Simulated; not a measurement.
# States across Ag/LiH/FeCo

The density of states of Ag/LiH/FeCo, layer by layer along the current (PBE). Dotted lines bound the barrier, the dashed one is the Fermi level; the scale's end colour stands for higher values too. The parts are Ag fcc (001), LiH rock salt (001) and FeCo B2 (001). To fit on one net, parts of the stack are strained in the plane by up to 1.8 %. The stack stands between vacuum, so its outermost layers are free surfaces.

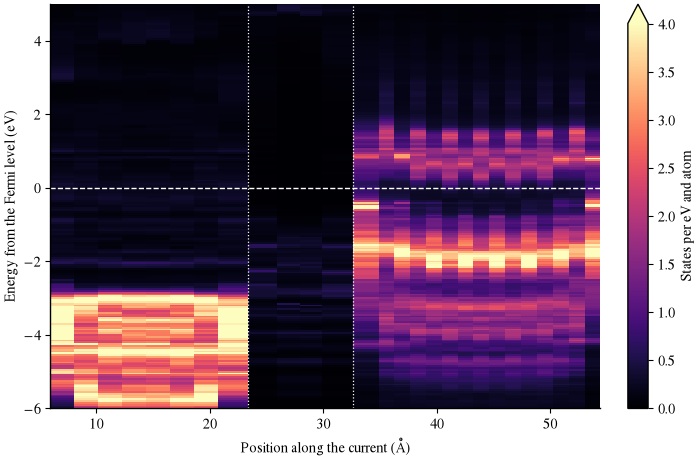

Within 0.15 eV of the Fermi level the layers inside the left electrode have about 0.23 states per eV and atom and those inside the right one 0.38 to 0.69 (Fe) and about 0.37 (Co); the barrier's first layer has 0.020 (H/Li), its last one 0.0092 (H/Li), and those between them 0.0029 to 0.0046.

Unless a measurement is named, the values are calculated.

Run time: 12 min on 4 threads of Arm Neoverse V2, shared host (SCF, transmission and DOS, PBE, spin-polarised, Li4Fe7Co8Ag8H4, 31 atoms, k-mesh 10×10×1, cutoff 420 eV).
